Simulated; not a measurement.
# 55SiO₂–18B₂O₃–14Na₂O–14CaO (mol %) glass: distribution of bond angles

A 55SiO₂–18B₂O₃–14Na₂O–14CaO (mol %) glass at 2.60 g/cm³. 71 atoms were held at 3000 K as a melt, then quenched to 300 K at 10 K/ps, with Guillot and Sator's pair potential (2007) with the boron terms of Wang and co-workers (2018); the structure is a snapshot at 300 K.

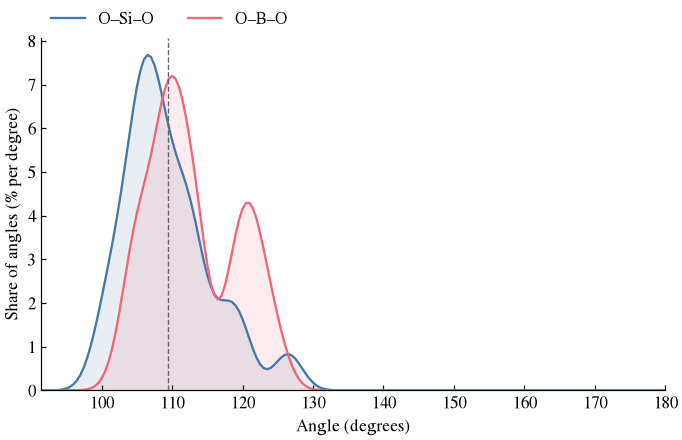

The O–Si–O angles average 109.4° with a standard deviation of 6.1°; every Si atom has four neighbours, and a regular tetrahedron has 109.5° (dashed). The O–B–O angles average 112.9° with a standard deviation of 6.1°; 4 of the 8 B atoms have three neighbours and 4 four, counted to 1.9 Å. The curves are smoothed by 2°.

Values given without a source come from calculations.

Run time: 24 s on 4 threads of Arm Neoverse V1, shared host (SCF, r2SCAN, Na6Ca3Si12B8O42, 71 atoms, k-mesh 1×1×1, cutoff 500 eV).
